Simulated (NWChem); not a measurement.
# Run report: SiH$_{2}$IF (charge +1), single-point calculation (part 1 of 2)

SiH$_{2}$IF, charge +1, multiplicity 2, computed with BP86/def2-TZVPP, UKS, core potentials def2-TZVPP (NWChem 7.3.0).

The run did not end well. The geometry is that of the parent species in another charge or spin state. The geometry comes from this level: PBE0-D4/def2-TZVP.

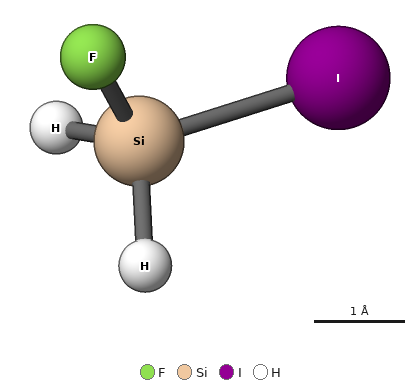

The structure as given in the input (ball-and-stick view, seen at a tilt). Bond lengths as drawn: F–Si 1.59 Å, H–Si 1.48 Å and I–Si 2.42 Å.

### Input file
```
START job
memory stack 880 mb heap 220 mb global 1100 mb
charge 1
GEOMETRY units angstroms noautosym nocenter noautoz
 F     -0.417100    -0.253200     1.547200
 Si     0.136500    -0.141300     0.058300
 I     -1.229900     1.421900    -1.188000
 H      0.040100    -1.472100    -0.573900
 H      1.520200     0.371000     0.115000
END
BASIS spherical bse
 * library def2-TZVPP
END
ECP bse
 I library def2-TZVPP
END
DFT
 xc becke88 perdew86
 mult 2
 grid fine
 convergence energy 1e-08
 iterations 100
 mulliken
 noprint "final vectors analysis"
END
TASK dft energy
```

Machine: 1 thread of AMD EPYC (Zen 3), 16 GiB of memory available, shared host.

Run as:
```bash
nwchem job.nw > job.out
```

### Log
```
Northwest Computational Chemistry Package (NWChem) 7.3.0
             --------------------------------------------------------

           Job information
           ---------------

    nwchem branch   = 7.3.0
    use scalapack   = T
    input           = job.nw
    prefix          = job.
    data base       = ./job.db
    status          = startup
    nproc           =        1

           Memory information
           ------------------

    heap     =     28835836 doubles =      220.0 Mbytes
    stack    =    115343361 doubles =      880.0 Mbytes
    global   =    144179200 doubles =     1100.0 Mbytes (distinct from heap & stack)
    total    =    288358397 doubles =     2200.0 Mbytes
    verify   = yes
    hardfail = no

           Directory information
           ---------------------

  0 permanent = .
  0 scratch   = .

                                NWChem Input Module
                                -------------------

 Scaling coordinates for geometry "geometry" by  1.889725989
 (inverse scale =  0.529177249)

                             Geometry "geometry" -> ""
                             -------------------------

 Output coordinates in angstroms (scale by  1.889725989 to convert to a.u.)

  No.       Tag          Charge          X              Y              Z
 ---- ---------------- ---------- -------------- -------------- --------------
    1 F                    9.0000    -0.41710000    -0.25320000     1.54720000
    2 Si                  14.0000     0.13650000    -0.14130000     0.05830000
    3 I                   53.0000    -1.22990000     1.42190000    -1.18800000
    4 H                    1.0000     0.04010000    -1.47210000    -0.57390000
    5 H                    1.0000     1.52020000     0.37100000     0.11500000

      Atomic Mass
      -----------

      F                 18.998400
      Si                27.976930
      I                126.900400
      H                  1.007825

 Effective nuclear repulsion energy (a.u.)     311.8064319860

            Nuclear Dipole moment (a.u.)
            ----------------------------
        X                 Y               Z
 ---------------- ---------------- ----------------
  -123.7152582122   132.2857324882   -91.9954516035

            XYZ format geometry
            -------------------
     5
 geometry
 F                    -0.41710000    -0.25320000     1.54720000
 Si                    0.13650000    -0.14130000     0.05830000
 I                    -1.22990000     1.42190000    -1.18800000
 H                     0.04010000    -1.47210000    -0.57390000
 H                     1.52020000     0.37100000     0.11500000

 ==============================================================================
                                internuclear distances
 ------------------------------------------------------------------------------
       center one      |      center two      | atomic units |  angstroms
 ------------------------------------------------------------------------------
    2 Si               |   1 F                |     3.00925  |     1.59243
    3 I                |   2 Si               |     4.57607  |     2.42155
    4 H                |   2 Si               |     2.79015  |     1.47648
    5 H                |   2 Si               |     2.79033  |     1.47658
 ------------------------------------------------------------------------------
                         number of included internuclear distances:          4
 ==============================================================================

 ==============================================================================
                                 internuclear angles
 ------------------------------------------------------------------------------
        center 1       |       center 2       |       center 3       |  degrees
 ------------------------------------------------------------------------------
    1 F                |   2 Si               |   3 I                |   109.29
    1 F                |   2 Si               |   4 H                |   108.32
    1 F                |   2 Si               |   5 H                |   108.32
    3 I                |   2 Si               |   4 H                |   108.94
    3 I                |   2 Si               |   5 H                |   108.94
    4 H                |   2 Si               |   5 H                |   112.98
 ------------------------------------------------------------------------------
                            number of included internuclear angles:          6
 ==============================================================================

 Summary of "ao basis" -> "" (spherical)
 ------------------------------------------------------------------------------
       Tag                 Description            Shells   Functions and Types
 ---------------- ------------------------------  ------  ---------------------
 *                         def2-TZVPP                 on all atoms

                 ECP       "ecp basis" -> "" (cartesian)
                -----
  [basis functions not shown]

                                 NWChem DFT Module
                                 -----------------

                      Basis "ao basis" -> "ao basis" (spherical)
                      -----
  [basis functions not shown]

 Summary of "ao basis" -> "ao basis" (spherical)
 ------------------------------------------------------------------------------
       Tag                 Description            Shells   Functions and Types
 ---------------- ------------------------------  ------  ---------------------
 F                         def2-TZVPP               11       31   5s3p2d1f
 Si                        def2-TZVPP               14       42   5s5p3d1f
 I                         def2-TZVPP               16       50   6s5p3d2f
 H                         def2-TZVPP                6       14   3s2p1d

 Summary of "ao basis" -> "ao basis" (spherical)
 ------------------------------------------------------------------------------
       Tag                 Description            Shells   Functions and Types
 ---------------- ------------------------------  ------  ---------------------
 F                         def2-TZVPP               11       31   5s3p2d1f
 Si                        def2-TZVPP               14       42   5s5p3d1f
 I                         def2-TZVPP               16       50   6s5p3d2f
 H                         def2-TZVPP                6       14   3s2p1d

  Caching 1-el integrals
  itol2e modified to match energy
  convergence criterion.
  tol_rho modified to match energy
  convergence criterion.

            General Information
            -------------------
          SCF calculation type: DFT
          Wavefunction type:  spin polarized.
          No. of atoms     :     5
          No. of electrons :    49
           Alpha electrons :    25
            Beta electrons :    24
          Charge           :     1
          Spin multiplicity:     2
          Use of symmetry is: off; symmetry adaption is: off
          Maximum number of iterations: 100
          AO basis - number of functions:   151
                     number of shells:    53
          Convergence on energy requested:  1.00D-08
          Convergence on density requested:  1.00D-05
          Convergence on gradient requested:  5.00D-04

              XC Information
              --------------
                    Becke 1988 Exchange Functional  1.000
                Perdew 1981 Correlation Functional  1.000 local
                Perdew 1986 Correlation Functional  1.000 non-local

             Grid Information
             ----------------
          Grid used for XC integration:  fine
          Radial quadrature: Mura-Knowles
          Angular quadrature: Lebedev.
          Tag              B.-S. Rad. Rad. Pts. Rad. Cut. Ang. Pts.
          ---              ---------- --------- --------- ---------
          F                   0.50       70          11.0       590
          Si                  1.10      123          10.0       770
          I                   1.40      141          11.0       974
          H                   0.35       60          11.0       590
          Grid pruning is: on
          Number of quadrature shells:   454
          Spatial weights used:  Erf1

          Convergence Information
          -----------------------
          Convergence aids based upon iterative change in
          total energy or number of iterations.
          Levelshifting, if invoked, occurs when the
          HOMO/LUMO gap drops below (HL_TOL):  1.00D-02
          DIIS, if invoked, will attempt to extrapolate
          using up to (NFOCK): 10 stored Fock matrices.

                    Damping( 0%)  Levelshifting(0.5)       DIIS
                  --------------- ------------------- ---------------
          dE  on:    start            ASAP                start
          dE off:    2 iters        100 iters           100 iters

      Screening Tolerance Information
      -------------------------------
          Density screening/tol_rho:  1.00D-11
          AO Gaussian exp screening on grid/accAOfunc:  18
          CD Gaussian exp screening on grid/accCDfunc:  20
          XC Gaussian exp screening on grid/accXCfunc:  20
          Schwarz screening/accCoul:  1.00D-09

      Superposition of Atomic Density Guess
      -------------------------------------

 Sum of atomic energies:        -736.41493885

 Renormalizing density from      50.00 to     49

      Non-variational initial energy
      ------------------------------

 Total energy =    -679.913546
 1-e energy   =   -1382.003270
 2-e energy   =     525.453712
 HOMO         =      -0.624635
 LUMO         =      -0.259763

   Time after variat. SCF:      1.5

     ---------------------------------------------
      Total Density - Mulliken Population Analysis
     ---------------------------------------------

    Atom       Charge   Shell Charges
 -----------   ------   -------------------------------------------------------
    1 F    9     9.49   0.78  1.20  0.64  1.02  0.28  2.50  2.37  0.70  0.00  0.01  0.00
    2 Si  14    13.21   2.00  0.61  1.37  0.97  0.38  4.19  1.67  0.47  1.02  0.21  0.00  0.13  0.15  0.06
    3 I   25    24.77   0.19 -0.79  1.63  0.98  1.24  0.68 -0.50  6.48  1.51  2.68  0.61  9.36  0.63  0.05  0.00  0.00
    4 H    1     0.76   0.18  0.41  0.17  0.00  0.01  0.00
    5 H    1     0.76   0.18  0.41  0.17  0.00  0.01  0.00

     --------------------------------------------
      Spin Density - Mulliken Population Analysis
     --------------------------------------------
```

The NWChem run behind this (5 atoms in its input) was stopped at its time limit after 7.8 min of wall time on one thread of AMD EPYC 7R13 (Zen 3). The machine was shared with other jobs, which can slow a run.
